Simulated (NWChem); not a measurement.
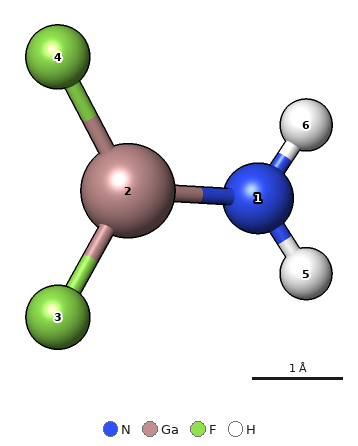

The structure (ball-and-stick view, seen at an oblique angle; atoms are numbered from 1 in the order of the input). Sticks mark near contacts. Bond lengths as drawn: F–Ga 1.74 Å, Ga–N 1.79 Å and H–N 1.01 Å.

**Energy and gradient calculation, with input and output: GaNH$_{2}$F$_{2}$**

- system: GaNH$_{2}$F$_{2}$
- method: PBE/6-311G**, RKS (NWChem 7.3.0)

The geometry comes from this level: PBE0-D4/def2-TZVP.

Input:
```python
from ase import Atoms
from ase.calculators.nwchem import NWChem

mol = Atoms(['N', 'Ga', 'F', 'F', 'H', 'H'], positions=[
    [-0.297500, 0.963700, -0.172700],
    [0.284200, -0.715300, 0.042000],
    [1.685000, -1.101600, 0.997700],
    [-0.455300, -2.067700, -0.763400],
    [0.025100, 1.704800, 0.425700],
    [-1.199500, 1.152100, -0.575400],
])

calc = NWChem(
    label='f2gah2n',
    theory='dft',
    memory='2200 mb',
    basis='6-311G**',
    basispar='spherical bse',
    dft={'xc': 'xpbe96 cpbe96', 'mult': '1', 'grid': 'fine', 'convergence': 'energy 1e-08', 'iterations': '100', 'mulliken': None, 'print': 'low'},
)
mol.calc = calc

forces = mol.get_forces()
print("Total energy (eV):", round(mol.get_potential_energy(), 6))
print("forces (eV/A):")
for s, f in zip(mol.symbols, forces):
    print(f"{s:2s} {f[0]:10.5f} {f[1]:10.5f} {f[2]:10.5f}")
```

File f2gah2n.nwi:
```
title "f2gah2n"

permanent_dir f2gah2n

scratch_dir f2gah2n

start f2gah2n

geometry units angstrom nocenter noautosym noautoz
  N  -2.9749999999999999e-01 9.6370000000000000e-01 -1.7269999999999999e-01
  Ga 2.8420000000000001e-01 -7.1530000000000005e-01 4.2000000000000003e-02
  F  1.6850000000000001e+00 -1.1015999999999999e+00 9.9770000000000003e-01
  F  -4.5529999999999998e-01 -2.0676999999999999e+00 -7.6339999999999997e-01
  H  2.5100000000000001e-02 1.7048000000000001e+00 4.2570000000000002e-01
  H  -1.1995000000000000e+00 1.1520999999999999e+00 -5.7540000000000002e-01
end

memory 2200 mb

basis spherical bse noprint
   * library 6-311G**
end

dft
  xc xpbe96 cpbe96
  mult 1
  grid fine
  convergence energy 1e-08
  iterations 100
  mulliken
  print low
end

task dft gradient
```

Machine: 1 thread of Intel Xeon (Granite Rapids), 16 GiB of memory available, shared host.

Command:
```bash
export ASE_NWCHEM_COMMAND="nwchem PREFIX.nwi > PREFIX.nwo"
python run.py
```

Output:
```
Total energy (eV): -59323.266713
forces (eV/A):
N     0.12727   -0.01136   -0.14573
Ga   -0.19839    0.42541    0.01162
F     0.65615   -0.15653    0.43626
F    -0.34993   -0.61208   -0.38998
H     0.15123    0.29737    0.26467
H    -0.38628    0.05718   -0.17684
```

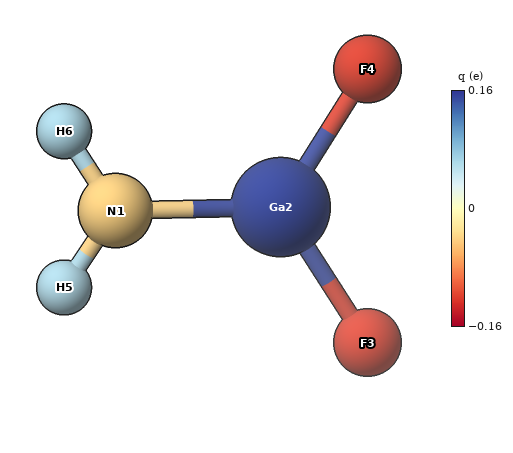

Löwdin charges, as the colour of each atom (ball-and-stick view, seen on its broad side; atoms are numbered from 1 in the order of the input). By element: N −0.04, Ga +0.15, F −0.12 and H +0.06 e.

Summary:

```json
{"quantity": "outcome", "value": "converged"}
{"quantity": "total energy", "value": "−2180.089859 hartree"}
{"quantity": "largest force", "value": "0.806 eV/Å"}
{"quantity": "wall time", "value": "23 s"}
{"quantity": "peak memory", "value": "0.12 GiB"}
```
